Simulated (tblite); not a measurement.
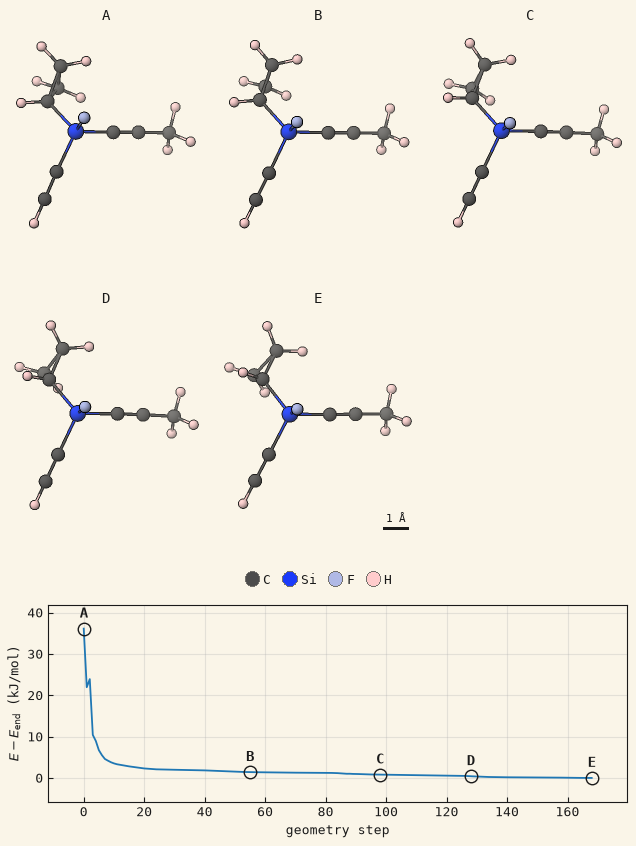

Frames of a relaxation of C8H9FSi, marked on the history of the run. The picture is a ball-and-stick view, seen at a tilt.

The calculation used tblite, GFN2-xTB geometry optimisation, gas phase. 

**What happens along the run?**

The atom that moves furthest after the best rigid fit is an H atom (1.22 Å). Largest moves by element: H 1.22 Å, C 0.67 Å, F 0.34 Å, Si 0.09 Å. Some distances before and after: F–Si 1.696 → 1.622 Å, C–Si 1.806 → 1.851 Å, C–H 1.113 → 1.080 Å, C–C 1.523 → 1.491 Å. Among the angles between lasting bonds that change: C–Si–C 105.5° → 112.2°, C–C–H 113.2° → 118.5°, H–C–H 118.6° → 113.6°. Among other motions, torsion angles change about C–Si by about 40°. Over 168 geometry steps the energy falls by 36.1 kJ/mol. From step 0 to 55: an H atom moves most (0.28 Å), energy −34.7 kJ/mol. From step 55 to 98: an H atom moves most (0.38 Å), energy −0.60 kJ/mol. From step 98 to 128: an H atom moves most (0.38 Å), energy −0.40 kJ/mol. From step 128 to 168: an H atom moves most (0.30 Å), energy −0.41 kJ/mol.

Cost: the GFN2-xTB geometry optimisation behind this (19 atoms in its input) took 1.3 s (wall time) on one thread of Arm Neoverse V2, with a peak memory of 0.18 GiB. The host was shared with other jobs, which can slow a run.
